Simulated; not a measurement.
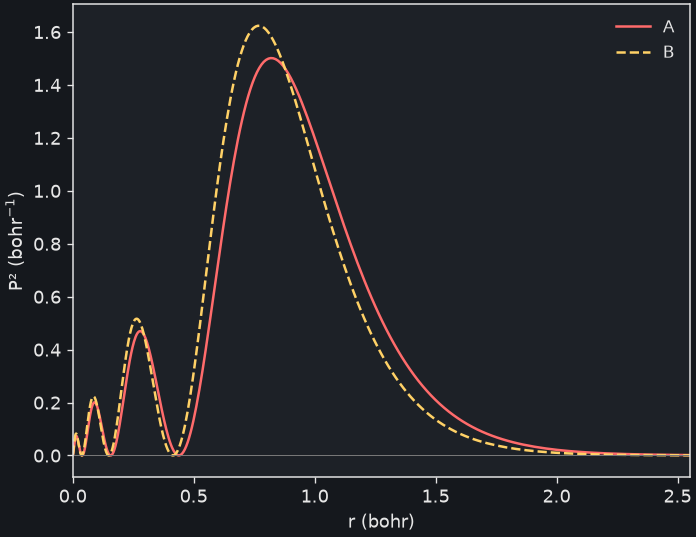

Two nuclei with the same 47 electrons, [Kr] 4d10 5s1 (high spin), were computed: Ag; In²⁺. The calculation used the in-house radial solver at this level: scalar-relativistic Kohn-Sham, LDA (Slater exchange, Perdew-Wang correlation), spin-polarised, spherical densities, finite nucleus.

The plot shows P² of the 4s down orbital in both runs (large components where relativistic).

Assign A and B.

Answer. A is Ag (⟨r⟩ = 0.911 bohr, eigenvalue −95.0 eV); B is In²⁺ (⟨r⟩ = 0.847 bohr, eigenvalue −137.6 eV). The larger nuclear charge pulls the orbital in.

Of two timed runs behind this, the shorter took 6.2 s of wall time and the longer 11 s, on one thread (processor not recorded).
